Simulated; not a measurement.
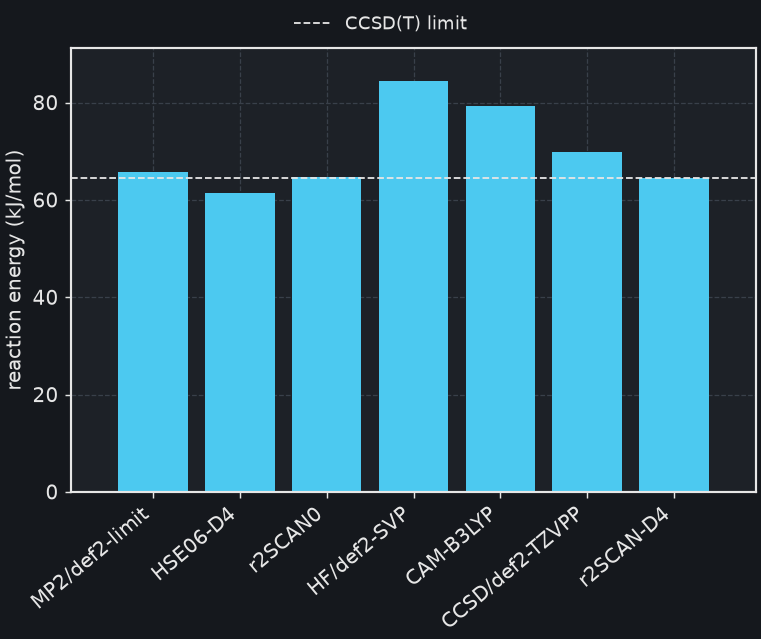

Electronic reaction energy of CH₄AlClO (C[O][AlH][Cl]) + BNH₄ (BN) → AlBNH₄Cl (B[NH][AlH][Cl]) + CH₄O (CO) (SMILES in brackets) at several levels (functionals in def2-TZVPP unless a basis is named), isolated molecules at PBE0-D4 triple-zeta geometries, minima by their frequencies, no zero-point or thermal terms. The line is frozen-core CCSD(T) at the basis limit (MP2 extrapolated from triple and quadruple zeta, plus CCSD(T) less MP2 in a smaller set). No dispersion term is added to r2SCAN0 and CAM-B3LYP. The distance of HF/def2-SVP and CCSD/def2-TZVPP to the limit includes basis error.

Question: What do zero-point energy and temperature add?

Answer: Zero-point change −1.6 kJ/mol; at 298.15 K and 1 bar the CCSD(T) limit plus thermal terms gives an enthalpy of reaction of 61.8 and a free energy of 64.1 kJ/mol (harmonic PBE0-D4 modes, ideal gas).

Question: Give the values.

Answer:
| level | kJ/mol | less CCSD(T) limit |
| --- | --- | --- |
| MP2/def2-limit | 65.8 | 1.4 |
| HSE06-D4 | 61.4 | −3.0 |
| r2SCAN0 | 64.7 | 0.3 |
| HF/def2-SVP | 84.4 | 20.0 |
| CAM-B3LYP | 79.4 | 15.0 |
| CCSD/def2-TZVPP | 69.9 | 5.4 |
| r2SCAN-D4 | 64.6 | 0.2 |
| CCSD(T) limit | 64.4 | 0.0 |

Note: one conformer of each flexible molecule.
